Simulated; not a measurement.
# Simulated STM of H-type CrOS, 2 layers, 3R stacking, part 2 of 3

Aim: Tersoff-Hamann images and vacuum spectra of H-type CrOS, 2 layers, 3R stacking.

Plane-wave DFT, r2SCAN-D4, built-in PAW (the session's first sound run).

So far. Step 2 (Relaxation): The lattice constant a goes from 2.842 to 2.815 Å.

### 3. Band densities for the images

This step: plane-wave DFT, r2SCAN-D4, built-in PAW; Tersoff-Hamann images.

In the Tersoff-Hamann model the current follows the density of the states between the Fermi level and the bias, at the tip's place. That density is a faint tail, so the mesh is dense, empty bands are added and converged tightly, and narrow windows give the spectrum.

The cell differs from the one that the last finished run ended in (c 47.570 → 25.012 Å).

File input.yaml:

```yaml
crystal:
  lattice:
    - [2.8149942965, 0.0, 0.0]
    - [-1.4074971482, 2.4378565723, 0.0]
    - [0.0, 0.0, 25.0119665877]
  atoms:
    - { symbol: S, position: [0.3333333333, 0.6666666667, 0.3398373323] }
    - { symbol: Cr, position: [0.0, 0.0, 0.4014565917] }
    - { symbol: O, position: [0.3333333333, 0.6666666667, 0.4438818302] }
    - { symbol: S, position: [0.6666666667, 0.3333333333, 0.5564102201] }
    - { symbol: Cr, position: [0.3333333333, 0.6666666667, 0.6183889473] }
    - { symbol: O, position: [0.6666666667, 0.3333333333, 0.6601626677] }
kpoints:
  mp_grid: { grid: [24, 24, 1] }
hamiltonian:
  xc: r2scan
  dispersion: d4
scf:
  occupations: { method: fermi_dirac, width: 0.05 }
  convergence: { dr2_threshold: 1.0e-09 }
  n_extra_bands: 13
efield:
  axis: 3
  dipole_correction: true
  ramp_position: 0.97
  ramp_width: 0.06
output:
  band_densities:
    - { e_range: [-1.2, 0] }
    - { e_range: [-2.0, 0] }
    - { e_range: [-2.8, 0] }
    - { e_range: [0, 1.2] }
    - { e_range: [0, 2.0] }
    - { e_range: [0, 2.8] }
    - { e_range: [-3.0, -2.8] }
    - { e_range: [-2.8, -2.6] }
    - { e_range: [-2.6, -2.4] }
    - { e_range: [-2.4, -2.2] }
    - { e_range: [-2.2, -2.0] }
    - { e_range: [-2.0, -1.8] }
    - { e_range: [-1.8, -1.6] }
    - { e_range: [-1.6, -1.4] }
    - { e_range: [-1.4, -1.2] }
    - { e_range: [-1.2, -1.0] }
    - { e_range: [-1.0, -0.8] }
    - { e_range: [-0.8, -0.6] }
    - { e_range: [-0.6, -0.4] }
    - { e_range: [-0.4, -0.2] }
    - { e_range: [-0.2, 0.0] }
    - { e_range: [0.0, 0.2] }
    - { e_range: [0.2, 0.4] }
    - { e_range: [0.4, 0.6] }
    - { e_range: [0.6, 0.8] }
    - { e_range: [0.8, 1.0] }
    - { e_range: [1.0, 1.2] }
    - { e_range: [1.2, 1.4] }
    - { e_range: [1.4, 1.6] }
    - { e_range: [1.6, 1.8] }
    - { e_range: [1.8, 2.0] }
    - { e_range: [2.0, 2.2] }
    - { e_range: [2.2, 2.4] }
    - { e_range: [2.4, 2.6] }
    - { e_range: [2.6, 2.8] }
    - { e_range: [2.8, 3.0] }
  band_residual_tolerance: 0.0001
  dos: { projected: true, e_range: [-5, 4] }
  write_potential: true
  write_density: true
  volumetric_format: npy
```

Started as:

```bash
> dft run input.yaml --threads 2 --pin off --max-ram 3072MiB --backend cpu --events-out ev --progress --plain --runs-dir out
```

Numbers of over 12 decimals in the logs are rounded to 6 here.

The program printed:

```text
[...]
Crystal: 6 atoms, lattice volume = 171.646 Å³
Basis set: ecut = 500 eV, 4303 PW (Γ), exchange–correlation on 96×96×768 points (64 copies of the dense FFT grid, shifted against one another)
Bands: 39, of which v1, the nominal top of the filled ones, is band 26 counted from 1 (25 counted from 0)
Symmetry: 6 space group operations
[...]
k-points: 61 of 576 (time reversal used)
[...]
SCF iter   1: F=—  HF=-9715.925846 eV  |F-HF|=—  |Δ(HF+E_count)|=         —  Δρ=1.64e-2  dr2=6.43e-1  dr2_τ=1.97e-1  ethr=1.77e-3  p=-0.085 e·Å  D=-8.97e-2 V/Å  ΔV_dip=2.24 eV  dr2_dipole=4.98e-2  V_vac-E_F(+/−)=6.55/4.31 eV  ⟨swp⟩=10.3  Hψ=14548  notcnv=0  defer=81
efield: sawtooth ramp at fractional position 0.9700 (set: `efield.ramp_position`, or a place that a band, a saddle search or an elastic batch's reference lends), width 0.0600; the density the first Hamiltonian is built on has a dipole p = -0.085 e·Å; the dipole correction subtracts the counter field D = -8.97e-2 V/Å, which shifts the + side's vacuum level by +2.24 eV against the − side's; the planar-averaged density in the ramp window peaks in size at 2.3e-5 e/Å³
[...]
SCF iter   2: F=—  HF=-9718.060020 eV  |F-HF|=—  |Δ(HF+E_count)|=    2.13e0  Δρ=1.04e-1  dr2=3.21e1  dr2_τ=6.82e-1  ethr=1.24e-3  p=-0.085 e·Å  D=-8.94e-2 V/Å  ΔV_dip=2.24 eV  dr2_dipole=9.19e-1  V_vac-E_F(+/−)=8.77/6.54 eV  ⟨swp⟩=3.8  Hψ=5738  notcnv=0  defer=305  recentre
[...]
SCF iter  19: F=-9715.991402 eV  HF=-9715.991402 eV  |F-HF|=3.46e-11  |Δ(HF+E_count)|=  4.73e-10  Δρ=1.22e-7  dr2=6.28e-11  dr2_τ=1.88e-12  ethr=1.00e-12  p=-0.107 e·Å  D=-1.13e-1 V/Å  ΔV_dip=2.82 eV  dr2_dipole=1.60e-12  V_vac-E_F(+/−)=7.25/4.43 eV  ⟨swp⟩=7.4  Hψ=7597  notcnv=0
SCF 1 converged in 19 iterations: F = -9715.991402 eV  dr2 = 6.28e-11
[...]
SCF converged after 19 iterations
an eigenvalue changed by more than its tolerance at an iteration that met the thresholds in force, so the SCF went on 2 times, its first undamped step at iteration 16: the last check found none over its tolerance
Free energy (F): -9715.991402 eV
[...]
Internal energy: -9715.982461 eV  (E = F + TS)
E sigma→0 (E₀):  -9715.986931 eV
Entropy (-TS):   -0.008941 eV (-1.490 meV/atom)
Fermi energy:    1.465995 eV
Dipole field:    D = -0.112730 V/Å  (p = -0.106933 e·Å, saw-weighted, corrected)
Work function:   Φ+ = 7.2524 eV   Φ− = 4.4328 eV
Levels:          The Fermi level and band energies are counted from a zero that moves with the ramp; work functions are not
[...]
--- Band table (eV; the first three rows and the last of 61) ---
  k-point 0: bands = [... 22 lower, -0.3594, -0.3594, 1.1430, 1.6244, 2.7963, 2.7963, 3.2890, 3.2890, ... 9 higher]
  k-point 1: bands = [... 22 lower, -0.4105, -0.3868, 1.1153, 1.5943, 2.7864, 2.8073, 3.2731, 3.3008, ... 9 higher]
  k-point 2: bands = [... 22 lower, -0.5631, -0.4615, 1.0256, 1.5024, 2.7626, 2.8282, 3.2341, 3.3238, ... 9 higher]
  k-point 60: bands = [... 22 lower, -1.8082, -1.2369, 0.0824, 0.4926, 1.3980, 1.7840, 2.8379, 3.0017, ... 9 higher]
--- Band densities, each state counted as filled ---
  window                                       electrons  max residual (eV)  cut levels
  e_range: [-1.2, 0]                            2.361111             1.8e-6           0
  e_range: [-2, 0]                              4.135417             2.5e-6           0
  e_range: [-2.8, 0]                            7.847222             2.5e-6           0
  e_range: [0, 1.2]                             5.885417             7.0e-6           0
  e_range: [0, 2]                              10.010417             7.2e-6           0
  e_range: [0, 2.8]                            14.118056             8.9e-6           0
  e_range: [-3, -2.8]                           0.479167             2.4e-6           0
  e_range: [-2.8, -2.6]                         1.892361             2.1e-6           0
  e_range: [-2.6, -2.4]                         0.864583             1.3e-6           0
  e_range: [-2.4, -2.2]                         0.631944             8.6e-7           0
  e_range: [-2.2, -2]                           0.322917             2.8e-7           0
  e_range: [-2, -1.8]                           0.152778             2.3e-7           0
  e_range: [-1.8, -1.6]                         0.104167             2.4e-6           0
  e_range: [-1.6, -1.4]                         1.197917             2.5e-6           0
  e_range: [-1.4, -1.2]                         0.319444             1.8e-6           0
  e_range: [-1.2, -1]                           1.052083             1.0e-6           0
  e_range: [-1, -0.8]                           0.673611             1.8e-6           0
  e_range: [-0.8, -0.6]                         0.208333             9.6e-7           0
  e_range: [-0.6, -0.4]                         0.208333             1.1e-6           0
  e_range: [-0.4, -0.2]                         0.107639             9.0e-7           0
  e_range: [-0.2, 0]                            0.111111             9.5e-7           0
  e_range: [0, 0.2]                             0.295139             6.4e-6           0
  e_range: [0.2, 0.4]                           0.381944             1.8e-6           0
  e_range: [0.4, 0.6]                           1.229167             5.6e-6           0
  e_range: [0.6, 0.8]                           1.208333             6.6e-6           0
  e_range: [0.8, 1]                             1.500000             7.0e-6           0
  e_range: [1, 1.2]                             1.270833             6.3e-6           0
  e_range: [1.2, 1.4]                           1.138889             7.2e-6           0
  e_range: [1.4, 1.6]                           0.777778             5.7e-6           0
  e_range: [1.6, 1.8]                           1.250000             6.6e-6           0
  e_range: [1.8, 2]                             0.958333             7.1e-6           0
  e_range: [2, 2.2]                             1.010417             8.9e-6           0
  e_range: [2.2, 2.4]                           0.854167             7.2e-6           0
  e_range: [2.4, 2.6]                           1.694444             7.6e-6           0
  e_range: [2.6, 2.8]                           0.548611             7.4e-6           0
  e_range: [2.8, 3]                             1.631944             3.5e-6           0
```

Wall time 28 s (2 threads of AMD EPYC 9R45, shared host); peak memory 1.2 GiB.

This step gave:

| Item | Value |
| --- | --- |
| energy at zero smearing | -9715.9869 eV |
| work function, upper face | 7.252 eV |
| work function, lower face | 4.433 eV |
| dipole along the normal | -0.1069 e·Å |
| decay constant at -1.2 V | 1.517 Å⁻¹ |
| decay constant at -2 V | 1.517 Å⁻¹ |
| decay constant at -2.8 V | 1.587 Å⁻¹ |
| decay constant at +1.2 V | 1.432 Å⁻¹ |
| decay constant at +2 V | 1.321 Å⁻¹ |
| decay constant at +2.8 V | 1.345 Å⁻¹ |
| step between the vacuum levels | 2.820 eV |

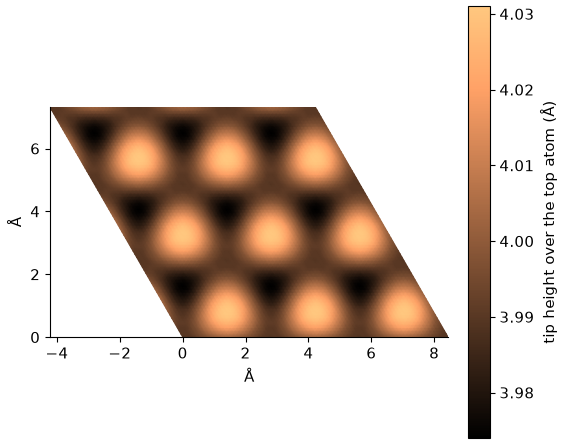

Tip height over the top atom over a1 and a2. Constant current at the density 3.228e-07 e/Å^3, sample bias +1.2 V. The cell is repeated, with its origin at the lower left corner.

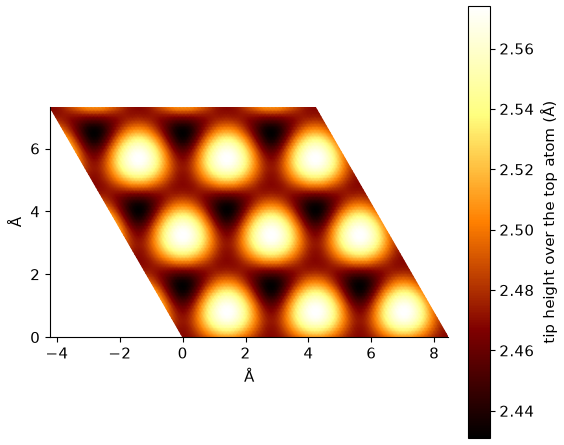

Tip height over the top atom over a1 and a2. Constant current at the density 1.650e-04 e/Å^3, sample bias +2.8 V. The cell is repeated, with its origin at the lower left corner.

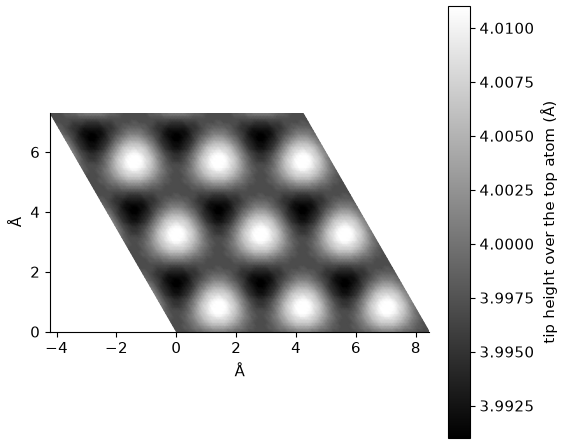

Tip height over the top atom over a1 and a2. Constant current at the density 1.851e-06 e/Å^3, sample bias +2 V. The cell is repeated, with its origin at the lower left corner.

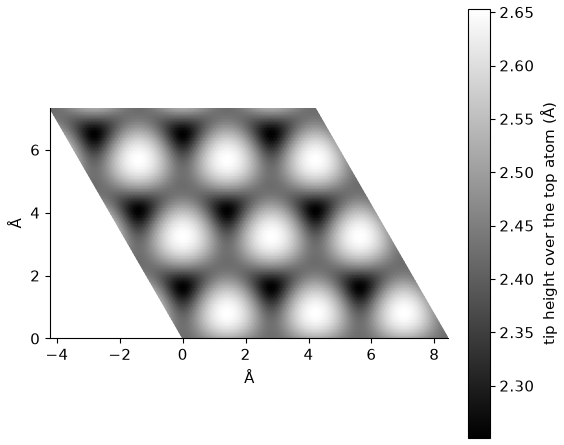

Tip height over the top atom over a1 and a2. Constant current at the density 4.078e-05 e/Å^3, sample bias -1.2 V. The cell is repeated, with its origin at the lower left corner.

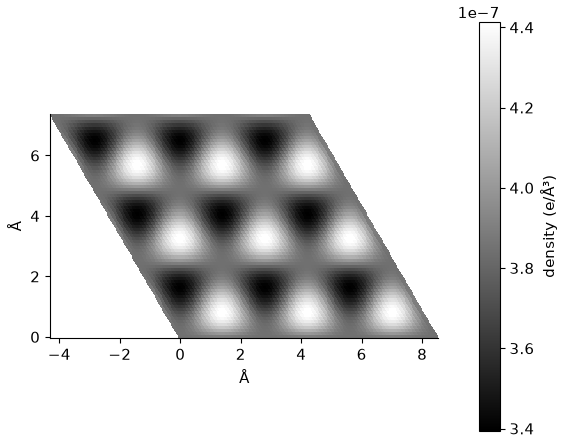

Density over a1 and a2. Constant height 4 Å over the top atom, sample bias -2 V. The cell is repeated, with its origin at the lower left corner.

Local density of states 4 A over the top atom against energy, zero at the Fermi level; values in e/(Å³ eV):

```
energy (eV)  mean over the cell  over O (atom 6)  over Cr (atom 5)
      -2.90              5.2e-8           6.3e-8            4.5e-8
      -2.30              2.7e-8           3.3e-8            2.4e-8
      -1.70             3.3e-10          4.9e-10           2.5e-10
      -0.90              1.5e-7           2.1e-7            9.8e-8
      -0.30              4.7e-7           5.1e-7            4.5e-7
      -0.10              5.9e-7           6.1e-7            5.7e-7
       0.30             4.9e-10          2.3e-10            1.2e-9
       0.90              2.0e-7           2.6e-7            1.7e-7
       1.70              2.9e-6           2.9e-6            2.9e-6
       2.30              1.1e-6           1.2e-6            1.1e-6
       2.90              7.2e-7           8.8e-7            7.5e-7
```

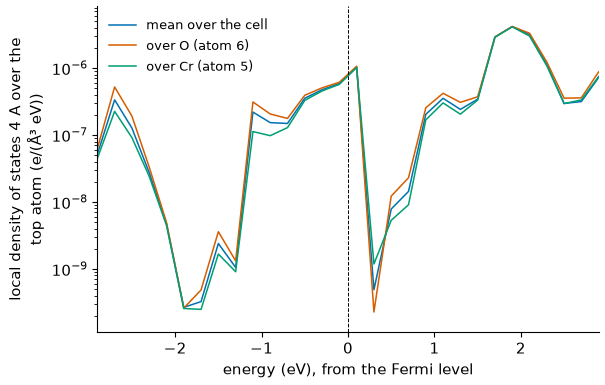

Local density of states 4 A over the top atom, plotted against energy.

States from 0 to 1.2 eV. Table of planar mean of the window's density by height over the top atom:

```
height over the top atom (Å)  planar mean of the window's density (e/Å³)
                        1.50                                      4.5e-4
                        1.75                                      2.1e-4
                        2.00                                      1.0e-4
                        2.25                                      5.0e-5
                        2.50                                      2.4e-5
                        2.75                                      1.2e-5
                        3.00                                      5.7e-6
                        3.25                                      2.8e-6
                        3.50                                      1.4e-6
                        3.75                                      6.6e-7
                        4.00                                      3.2e-7
                        4.25                                      1.6e-7
                        4.50                                      7.7e-8
                        4.75                                      3.8e-8
                        5.00                                      1.9e-8
                        5.25                                      9.2e-9
                        5.50                                      4.5e-9
                        5.75                                      2.2e-9
                        6.00                                      1.1e-9
                        6.25                                     5.5e-10
                        6.50                                     2.7e-10
                        6.75                                     1.4e-10
                        7.00                                     7.1e-11
```

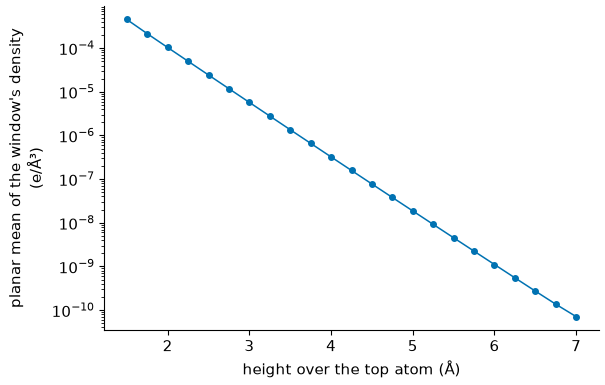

Planar mean of the window's density against height over the top atom.

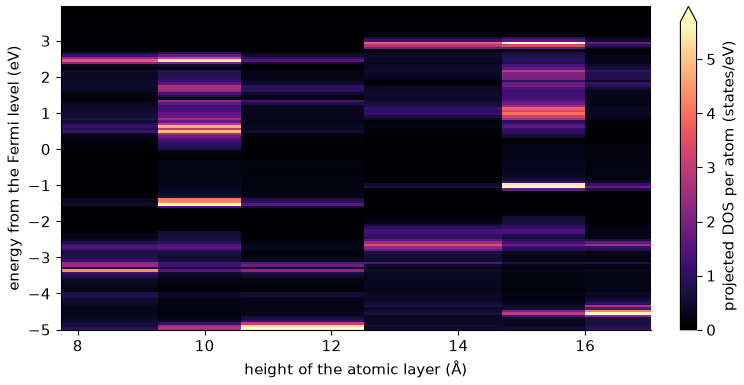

Projected DOS per atom over height of the atomic layer and energy from the Fermi level. Layers: S Cr O S Cr O from below.

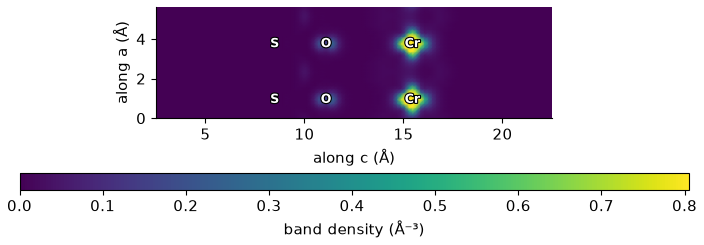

Band density in the ca plane at fractional y = 0.667, with atoms of S and O and Cr within 0.2 Å of it. The far vacuum is left out of the map.

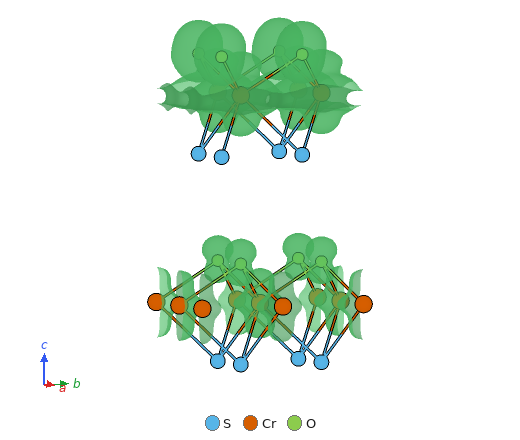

Surface of band density = 0.068 Å⁻³, which holds about 70 % of the integral of its size. 2×2×1 cells are drawn. Bonds to atoms that aren't drawn are left out.

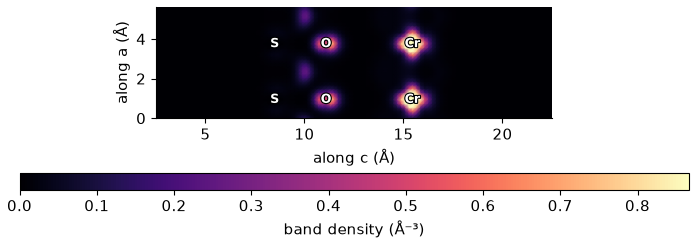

Band density in the ca plane at fractional y = 0.667, with atoms of S and O and Cr within 0.2 Å of it. The far vacuum is left out of the map.

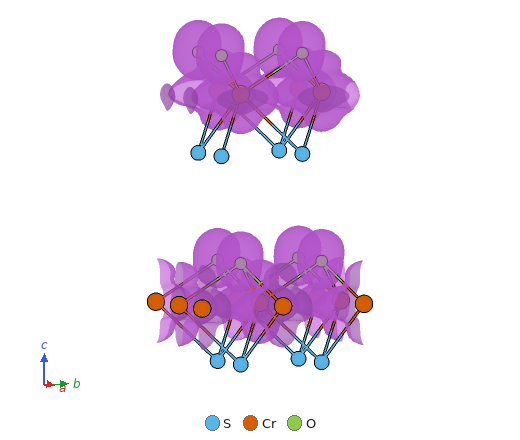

Surface of band density = 0.083 Å⁻³, which holds about 70 % of the integral of its size. 2×2×1 cells are drawn. Bonds to atoms that aren't drawn are left out.

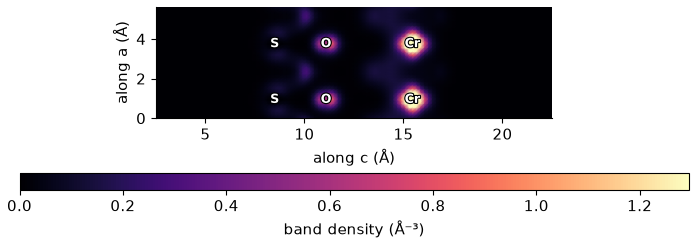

Band density in the ca plane at fractional y = 0.667, with atoms of S and O and Cr within 0.2 Å of it. The far vacuum is left out of the map.

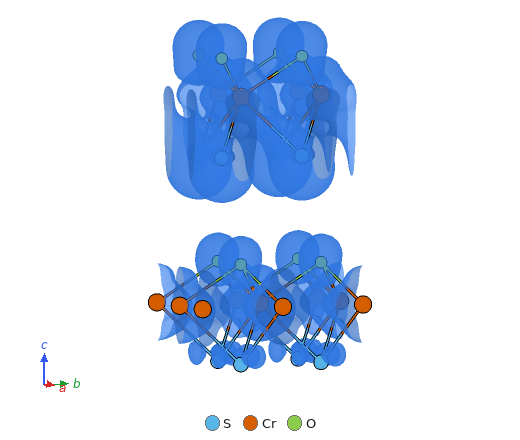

Surface of band density = 0.13 Å⁻³, which holds about 70 % of the integral of its size. 2×2×1 cells are drawn. Bonds to atoms that aren't drawn are left out.

By hand: a state at energy E under a flat barrier decays with κ = 0.512 √(barrier in eV) Å⁻¹. For the window at +1.2 V the mean barrier is 7.25 − (+0.60) = 6.65 eV, so κ = 1.32 Å⁻¹ for states at the zone centre; the fit gives 1.43 Å⁻¹. It is larger, as for states with momentum along the surface, which decay faster.

Over the biases and setpoints the corrugation runs from 0.020 to 0.47 Å.

(Part 2 of 3 ends here.)

[Logs are printed without paths, hosts, clocks, repeated set-up lines and the standing remarks that a program may print on its own settings, such as how far it seeks lower states.]

[Hosts, paths, dates, database ids (printed as entryN), source tags and the programs' standing remarks are cut or masked in the printed files.]
